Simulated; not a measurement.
A series of calculations on CH₇BO

Part 1: Relaxation

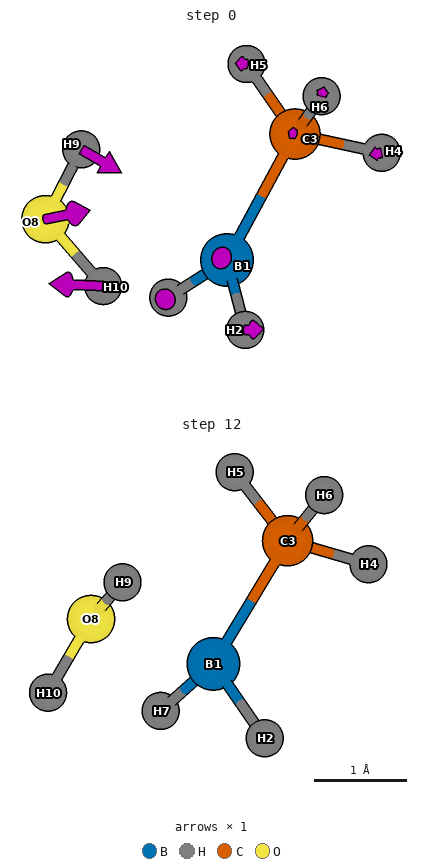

The structure of CH$_{7}$BO before (top) and after (bottom) a relaxation, at one scale. The purple arrows give the displacements, at their true length.

Style: ball-and-stick. Shown from a free direction.

The run was meant to prepare an end point of a later path (reaction) calculation, from a guessed geometry; whether the relaxed structure still is that end point isn't judged here.

Computed with an electronic-structure code, RKS PBE0/def2-SVP. Set-up: no spin polarisation; force threshold 0.03 eV/Å; at most 50 steps.

Describe what moved and what it gained.

The energy falls by 0.483 eV in 10 accepted moves (12 points after the start). Largest force component: 0.92 eV/Å at the start, 0.02 eV/Å at the end. The line search rejected the trial steps at points 5, 9 of the run, counted from 0. The atom that moves furthest after the best rigid fit is H10 (0.69 Å). By element the largest moves are H 0.69 Å, O 0.64 Å, B 0.33 Å, C 0.10 Å. Near-neighbour distances that change, for instance: B1–O8 2.600 → 1.706 Å, B1–C3 1.560 → 1.593 Å, B1–H2 1.202 → 1.229 Å, O8–H10 0.984 → 0.966 Å. Bond angles that change, for instance: C3–B1–H7 121.4° → 116.6°, H2–B1–C3 120.4° → 115.8°, H2–B1–H7 117.5° → 113.7°.

Part 2: Relaxation

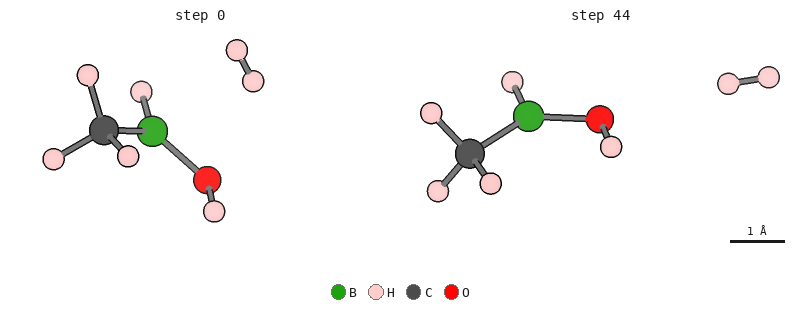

The structure of CH₇BO before (left) and after (right) a relaxation, at one scale.

The picture is a ball-and-stick view, seen at a tilt.

The run was meant to prepare an end point of a later path (reaction) calculation, from a guessed geometry; whether the relaxed structure still is that end point isn't judged here.

Level of theory: RKS PBE0/def2-SVP. (no spin polarisation; force threshold 0.03 eV/Å; at most 50 steps)

> What changed between the two?

The energy falls by 0.250 eV in 39 accepted moves (44 points after the start). The largest force component goes from 1.8 to 0.0062 eV/Å. The line search rejected the trial steps at points 4, 6, 11, 36, 42 of the run, counted from 0. The forces were under the threshold at step 25 (counted from 0), but the run went on from there. An H atom moves most after the best rigid fit: 2.71 Å. By element the largest moves are H 2.71 Å, O 1.39 Å, C 0.77 Å, B 0.62 Å. Near-neighbour distances that change, for instance: H–H 0.718 → 0.762 Å, B–O 1.380 → 1.353 Å. Among the angles between lasting bonds that change: B–C–H 111.7° → 109.6°. Among other motions, groups turn about B–C by about 20°. Cost: 76 s on 1 thread of Intel(R) Xeon(R) Platinum 8488C (Sapphire Rapids), with other jobs on the host, peak memory 0.15 GiB.

Limits of the set-up: the start holds two separate molecules, 2.2 Å apart at their closest, whose relative position is a soft coordinate and is computed without a dispersion correction.

Part 3: Path

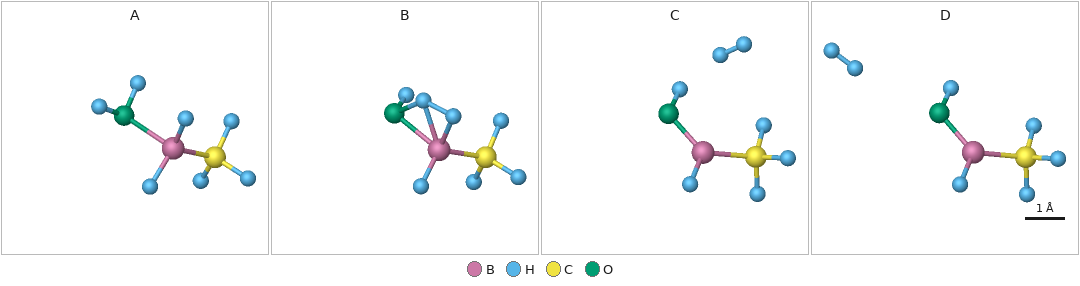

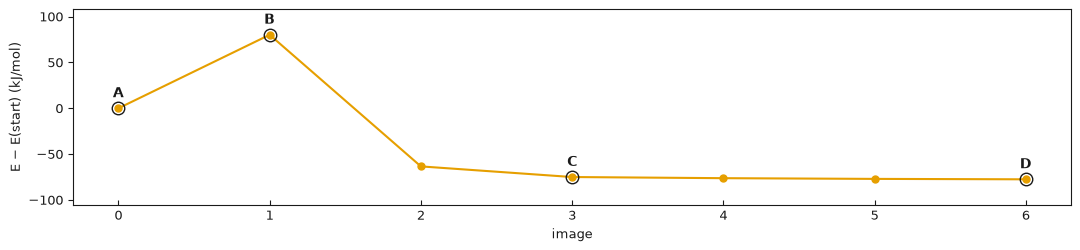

A nudged-elastic-band calculation for CH7BO. Images are numbered from 0 (start) to 6 (end). Frames A to D are images 0, 1, 3, 6. The picture is a ball-and-stick view, seen from a free direction.

Method: RKS PBE0/def2-SVP. Set-up: 5 movable images; climbing image; force threshold 0.05 eV/Å; iteration limit 60; starting path through a guess of the saddle point.

Read off the barrier and say what moves.

Breaking: B–H (1.23 → 4.54 Å), H–O (0.97 → 2.55 Å). Forming: H–H (2.46 → 0.76 Å). Forward barrier 80.2 kJ/mol, backward barrier 157.7 kJ/mol, with image 1 at the top; the reaction energy is −77.5 kJ/mol. The band is converged. At the top, the vibrational analysis gives one imaginary mode (1294i cm⁻¹), as a transition state must have.

The run took 4 min on 1 thread of Intel(R) Xeon(R) Platinum 8488C (Sapphire Rapids) (shared host), peak memory 0.15 GiB.
